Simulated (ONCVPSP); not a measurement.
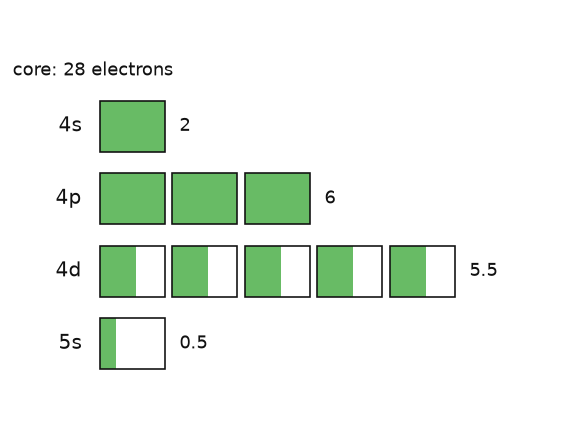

*The valence shells of the reference configuration: a box for each of the 2l + 1 orbitals, shaded by the share of the shell that is filled, with the electron count at the right.*

## Run report: Mo, pseudopotential generation

System: molybdenum (Mo, Z = 42), core [Ar] 3d10, reference valence 4s2 4p6 4d5.5 5s0.5, valence charge 14.
Method: ONCV potential, PBE, scalar-relativistic, made with ONCVPSP 4.0.1.

Results in brief:

- outcome: generated, with a spurious state above the valence levels
- cutoffs needed: 21 Ha and 116 Ha (the cutoffs at which the residual kinetic energy of the hardest occupied pseudo-wave falls to 1 and 0.1 mHa per electron)
- ghost test: no bound ghost flagged; GHOST(+) flagged for s at 95.9 eV
- largest excitation error: +14 meV (all-electron minus pseudo) for 4s2 4p6 4d4 5s1 5p1, out of 4 test configurations
- clearest signs, in the scattering phases, of states that the all-electron atom lacks: s near 3.5 Ha
- range over which the phases arctan(r R′/R) at the test radius agree within 0.05 rad (a looser test near the poles than one of phase shifts): s: up to about 3.1 Ha; p: over the whole range computed; d: over the whole range computed; f: not judged, local potential alone
- hardware: 1 CPU thread, shared host
- wall time: 4.5 s

Notes:

The scattering phases show an s state near 3.5 Ha, 3.7 Ha above the channel's reference energy, that the all-electron atom lacks; it spoils states at that energy.

Input file:
```
# ATOM AND REFERENCE CONFIGURATION
# atsym  z   nc   nv     iexc    psfile
  Mo 42.00    6    4        4      upf
#
#   n    l    f
    1    0    2.00
    2    0    2.00
    2    1    6.00
    3    0    2.00
    3    1    6.00
    3    2   10.00
    4    0    2.00
    4    1    6.00
    4    2    5.50
    5    0    0.50
#
# PSEUDOPOTENTIAL AND OPTIMIZATION
# lmax
    2
#
#   l,   rc,      ep,       ncon, nbas, qcut
    0    2.10    0.00    4    8    6.70
    1    1.30    0.00    3    8    6.80
    2    2.35    0.00    5   10    5.30
#
# LOCAL POTENTIAL
# lloc, lpopt,  rc(5),   dvloc0
    4    1    0.95    1.00
#
# VANDERBILT-KLEINMAN-BYLANDER PROJECTORs
# l, nproj, debl
    0    2    3.10
    1    2    3.40
    2    2    2.20
#
# MODEL CORE CHARGE
# icmod, fcfact, rcfact
    0    0.00    0.00
#
# LOG DERIVATIVE ANALYSIS
# epsh1, epsh2, depsh
   -4.00    5.00    0.02
#
# OUTPUT GRID
# rlmax, drl
    6.00    0.01
#
# TEST CONFIGURATIONS
# ncnf
    4
# nvcnf
#   n    l    f
    4
    4    0    2.00
    4    1    6.00
    4    2    5.00
    5    0    1.00
#
    4
    4    0    2.00
    4    1    6.00
    4    2    5.00
    5    0    0.00
#
    4
    4    0    2.00
    4    1    6.00
    4    2    4.00
    5    0    0.00
#
    5
    4    0    2.00
    4    1    6.00
    4    2    4.00
    5    0    1.00
    5    1    1.00
#
```

Launched with:
```bash
oncvpsp.x < Mo.dat > Mo.out
```

Log (extracts):
```
ONCVPSP  (Optimized Norm-Conservinng Vanderbilt PSeudopotential)
scalar-relativistic version 4.0.1

#   n    l    f        energy (Ha)
    1    0    2.00    -7.2842831E+02
    2    0    2.00    -1.0283945E+02
    2    1    6.00    -9.1930169E+01
    3    0    2.00    -1.7467660E+01
    3    1    6.00    -1.3892349E+01
    3    2   10.00    -8.0759837E+00
    4    0    2.00    -2.3222814E+00
    4    1    6.00    -1.3739711E+00
    4    2    5.50    -1.0903461E-01
    5    0    0.50    -1.3759506E-01

Reference configufation results
  iterations    28
  all-electron total energy (Ha)   -4.04860905D+03

Begin loop to  construct optimized pseudo wave functions
and semi-local pseudopoentials for all angular momenta

Calculating optimized projector #   1

 for l=   0

    Fraction of norm inside rc  0.983331
    Optimizing pswf for qcut=   6.70 a_B^-1,  ecut=  22.45 Ha
    Residual kinetic energy error=  5.77D-08 Ha

    Energy error per electron        Cutoff
         Ha          eV             Ha
         0.01000     0.27211        4.71
         0.00100     0.02721       12.19
         0.00010     0.00272       15.57
         0.00001     0.00027       18.15

Calculating optimized projector #   2

 for l=   0

    Fraction of norm inside rc  0.092602
    Optimizing pswf for qcut=   6.70 a_B^-1,  ecut=  22.45 Ha
    Residual kinetic energy error=  2.26D-07 Ha

    Energy error per electron        Cutoff
         Ha          eV             Ha
         0.01000     0.27211        3.62
         0.00100     0.02721       11.11
         0.00010     0.00272       15.52
         0.00001     0.00027       18.52

   Wellstate for l =  1  n =  6
     eigenvalue =   2.0260
     asymptotic potential =   2.5260
     half-point radius =  3.3266

Calculating optimized projector #   1

 for l=   1

    Fraction of norm inside rc  0.604929
    Optimizing pswf for qcut=   6.80 a_B^-1,  ecut=  23.13 Ha
    Residual kinetic energy error=  6.16D-04 Ha

    Energy error per electron        Cutoff
         Ha          eV             Ha
         0.01000     0.27211        9.24
         0.00100     0.02721       21.17
         0.00010     0.00272      116.20
         0.00001     0.00027      209.64

Calculating optimized projector #   2

 for l=   1

    Fraction of norm inside rc  0.061532
    Optimizing pswf for qcut=   6.80 a_B^-1,  ecut=  23.13 Ha
    Residual kinetic energy error=  5.63D-04 Ha

    Energy error per electron        Cutoff
         Ha          eV             Ha
         0.01000     0.27211        9.11
         0.00100     0.02721       21.08
         0.00010     0.00272       41.40
         0.00001     0.00027      106.37

   Wellstate for l =  2  n =  6
     eigenvalue =   2.0910
     asymptotic potential =   2.5910
     half-point radius =  3.9433

Calculating optimized projector #   1

 for l=   2

    Fraction of norm inside rc  0.694780
    Optimizing pswf for qcut=   5.31 a_B^-1,  ecut=  14.08 Ha
    Residual kinetic energy error=  2.97D-04 Ha

    Energy error per electron        Cutoff
         Ha          eV             Ha
         0.01000     0.27211       10.21
         0.00100     0.02721       12.80
         0.00010     0.00272       26.40
         0.00001     0.00027       64.48

Calculating optimized projector #   2

 for l=   2

    Fraction of norm inside rc  0.244042
    Optimizing pswf for qcut=   5.31 a_B^-1,  ecut=  14.08 Ha
    Residual kinetic energy error=  3.14D-03 Ha

    Energy error per electron        Cutoff
         Ha          eV             Ha
         0.01000     0.27211       12.56
         0.00100     0.02721       18.05
         0.00010     0.00272       69.90
         0.00001     0.00027       83.58

Construct Vanderbilt / Kleinmman-Bylander projectors

B matrix Hermiticity error, ll=   0
   1   2    1.7536E-04

  Orthonormal projector coefficients  1.0085E+01  1.5597E+00

B matrix Hermiticity error, ll=   1
   1   2   -4.0265E-04

  Orthonormal projector coefficients  9.1621E+00  1.9011E+00

B matrix Hermiticity error, ll=   2
   1   2   -1.4240E-04

  Orthonormal projector coefficients  5.5968E+00 -1.7007E+00

Pseudoatom total energy  -67.885083

Diagnostic tests using Vanderbilt-Kleinman-Bylander pseudopotentials
  1 or more projectors used as specified by nproj input data

   l    rcore       rmatch      e in        delta e   norm test  slope test

   0   2.1068895   2.1708593  -2.3222814   0.0000013   1.0001485   1.0001316
   0   2.1068895   2.1708593  -0.1375951   0.0000009   1.0000182   1.0000141

   1   1.3055795   1.3452197  -1.3739711   0.0001163   1.0001370   1.0003243
   1   1.3055795   1.3452197   2.0260289  -0.0000026   1.0004775   1.0004775

   2   2.3604967   2.4321665  -0.1090346  -0.0000005   1.0000370   1.0000398
   2   2.3604967   2.4321665   2.0909654   0.0000256   1.0000934   1.0000934

 Testing for bound ghosts
   n   l    E NL Schr. Eq   E Basis Diag.   E Cutoff

   1   0       -2.322280       -2.322278     59.79
   2   0       -0.137594       -0.112405     59.79

   2   1       -1.373855       -1.373058    177.25

   3   2       -0.109035       -0.107453     99.47

 Testing for highly-localized positive-energy ghosts
       l    <radius>/rc     E Basis Diag.   E Cutoff

       0        0.689536        3.525184     59.79  WARNING - GHOST(+)

Test configuration 0

   n   l     f        eae           eps        diff
   1   0  2.0000 -728.42831311
   2   0  2.0000 -102.83945102
   2   1  6.0000  -91.93016904
   3   0  2.0000  -17.46765962
   3   1  6.0000  -13.89234872
   3   2 10.0000   -8.07598366
   4   0  2.0000   -2.32228144   -2.32228013    1.31D-06
   4   1  6.0000   -1.37397108   -1.37385481    1.16D-04
   4   2  5.5000   -0.10903461   -0.10903507   -4.61D-07
   5   0  0.5000   -0.13759506   -0.13759420    8.58D-07

    Total energies and differences
      AE_ref= -4.04860905D+03  AE_tst= -4.04860905D+03  dif=  0.00D+00
      PS_ref= -6.78850829D+01  PS_tst= -6.78850829D+01  dif= -7.25D-13
      PSP excitation error=  7.25D-13

Test configuration 1

   n   l     f        eae           eps        diff
   1   0  2.0000 -728.47039780
   2   0  2.0000 -102.88456092
   2   1  6.0000  -91.97505839
   3   0  2.0000  -17.51227143
   3   1  6.0000  -13.93697492
   3   2 10.0000   -8.12082945
   4   0  2.0000   -2.36471407   -2.36358046    1.13D-03
   4   1  6.0000   -1.41432009   -1.41374768    5.72D-04
   4   2  5.0000   -0.13792070   -0.13785276    6.79D-05
   5   0  1.0000   -0.15018184   -0.15023734   -5.55D-05

    Total energies and differences
      AE_ref= -4.04860905D+03  AE_tst= -4.04861934D+03  dif= -1.03D-02
      PS_ref= -6.78850829D+01  PS_tst= -6.78954306D+01  dif= -1.03D-02
      PSP excitation error=  6.11D-05

Test configuration 2

   n   l     f        eae           eps        diff
   1   0  2.0000 -728.71926635
   2   0  2.0000 -103.12951684
   2   1  6.0000  -92.22026278
   3   0  2.0000  -17.75824307
   3   1  6.0000  -14.18292710
   3   2 10.0000   -8.36647840
   4   0  2.0000   -2.61340332   -2.61374517   -3.42D-04
   4   1  6.0000   -1.66434364   -1.66442433   -8.07D-05
   4   2  5.0000   -0.38270971   -0.38274520   -3.55D-05

    Total energies and differences
      AE_ref= -4.04860905D+03  AE_tst= -4.04836612D+03  dif=  2.43D-01
      PS_ref= -6.78850829D+01  PS_tst= -6.76421249D+01  dif=  2.43D-01
      PSP excitation error= -2.82D-05

Test configuration 3

   n   l     f        eae           eps        diff
   1   0  2.0000 -729.15509199
   2   0  2.0000 -103.56975447
   2   1  6.0000  -92.66017218
   3   0  2.0000  -18.19629598
   3   1  6.0000  -14.62097519
   3   2 10.0000   -8.80496008
   4   0  2.0000   -3.04115194   -3.03994869    1.20D-03
   4   1  6.0000   -2.08554804   -2.08468536    8.63D-04
   4   2  4.0000   -0.76537044   -0.76465950    7.11D-04

    Total energies and differences
      AE_ref= -4.04860905D+03  AE_tst= -4.04779792D+03  dif=  8.11D-01
      PS_ref= -6.78850829D+01  PS_tst= -6.70741445D+01  dif=  8.11D-01
      PSP excitation error=  1.93D-04

Test configuration 4

   n   l     f        eae           eps        diff
   1   0  2.0000 -728.62452253
   2   0  2.0000 -103.04495759
   2   1  6.0000  -92.13494435
   3   0  2.0000  -17.67126447
   3   1  6.0000  -14.09597549
   3   2 10.0000   -8.28031590
   4   0  2.0000   -2.51670790   -2.51324822    3.46D-03
   4   1  6.0000   -1.56100394   -1.55917256    1.83D-03
   4   2  4.0000   -0.25429278   -0.25348319    8.10D-04
   5   0  1.0000   -0.21053717   -0.21060787   -7.07D-05
   5   1  1.0000   -0.07684985   -0.07691792   -6.81D-05

    Total energies and differences
      AE_ref= -4.04860905D+03  AE_tst= -4.04848191D+03  dif=  1.27D-01
      PS_ref= -6.78850829D+01  PS_tst= -6.77584638D+01  dif=  1.27D-01
      PSP excitation error=  5.27D-04
```

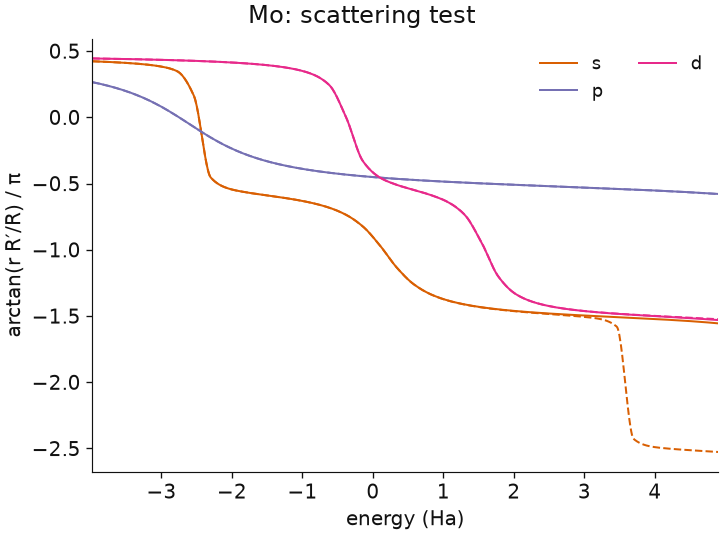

*Unwrapped phase arctan(r R′/R) in units of π against energy, all-electron (solid) and pseudo (dashed); the pseudo phase is matched to the all-electron one at the reference energy. Here R(r) is the radial function. A near-vertical step is a level narrower than the spacing of the points behind the curves. Not drawn: f: not judged.*

- Ghost states: Going away from the reference energies, the phases part by more than π/2 in: s at about 3.6 Ha (above its reference energy, pseudo phase lower, at the flagged ghost). Such a step is either a state that only one of the two atoms has or an ordinary level shifted in energy. The separate test gives: no bound ghost flagged; GHOST(+) flagged for s at 95.9 eV.
- Range over which the phases agree within 0.05 rad: s: up to about 3.1 Ha; p: over the whole range drawn; d: over the whole range drawn.

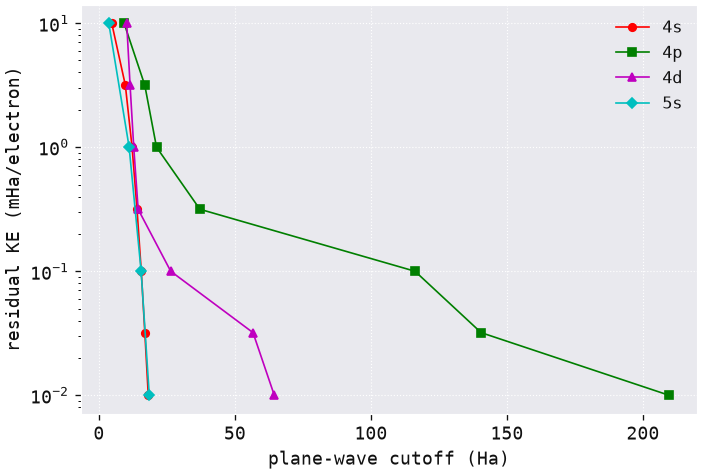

*Residual kinetic energy of the pseudo-waves (the first of each channel, and further valence shells) beyond the plane-wave cutoff, as the generator prints it.*

- Hardest wave at 1 mHa per electron: 4p, with rc = 1.30 bohr and qcut = 6.8 1/bohr. The optimisation minimises, but can't always remove, the kinetic energy above qcut²/2 = 23.1 Ha, and a larger rc would as a rule soften the wave at some cost in transferability.
- Cutoffs for the occupied states: 21 Ha for 1 mHa and 116 Ha for 0.1 mHa per electron. The first is set by 4p.
- Cutoffs for 1 mHa per electron: 4p: 21 Ha; 4d: 13 Ha; 4s: 12 Ha; 5s: 11 Ha.

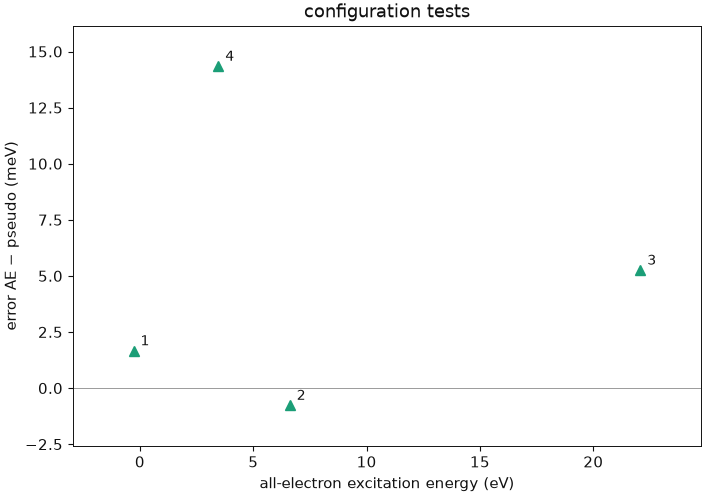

*Errors, all-electron minus pseudo, of the energies of valence configurations relative to the unpolarised reference 4s2 4p6 4d5.5 5s0.5. Points: 1 = 4s2 4p6 4d5 5s1; 2 = 4s2 4p6 4d5 5s0; 3 = 4s2 4p6 4d4 5s0; 4 = 4s2 4p6 4d4 5s1 5p1.*

- Worst configuration: 4s2 4p6 4d4 5s1 5p1 (neutral): the error is +14 meV on an all-electron energy of +3.46 eV relative to the reference, or 0.41 %.
